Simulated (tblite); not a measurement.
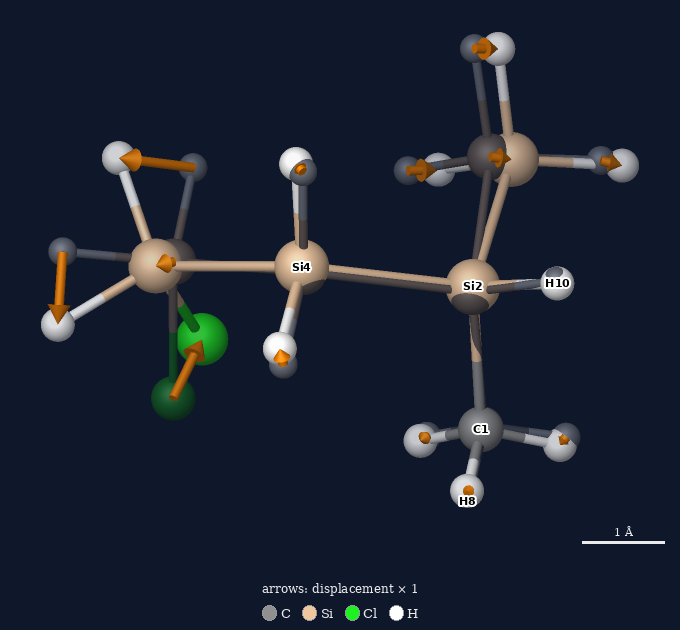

A relaxation of CH₁₁ClSi₄. The starting structure is drawn faded, the final one solid; orange arrows show the displacements, at their true length. The two geometries are superimposed by the best rigid fit.

Style: ball-and-stick. Shown at a tilt.

Theory: tblite 0.8.0, GFN2-xTB geometry optimisation, gas phase. 

### What did the optimiser do to the structure, and how much energy did it gain?

An H atom moves most after the best rigid fit: 1.13 Å. Largest moves by element: H 1.13 Å, Cl 0.91 Å, Si 0.29 Å, C 0.08 Å. Near-neighbour distances that change, for instance: C–Si 1.853 → 1.908 Å, Si–Si 2.298 → 2.341 Å, H–Si 1.491 → 1.465 Å, Si–Si 2.301 → 2.319 Å. Among the angles between lasting bonds that change: Si–Si–Si 107.3° → 114.5°, Si–Si–H 110.9° → 117.5°, Si–Si–Si 109.8° → 115.7°. Among other motions, groups turn about Si–Si by about 40°. After 128 geometry steps the energy has fallen by 0.202 eV. The run took 1.1 s on 1 thread of Arm Neoverse V2 (shared host).
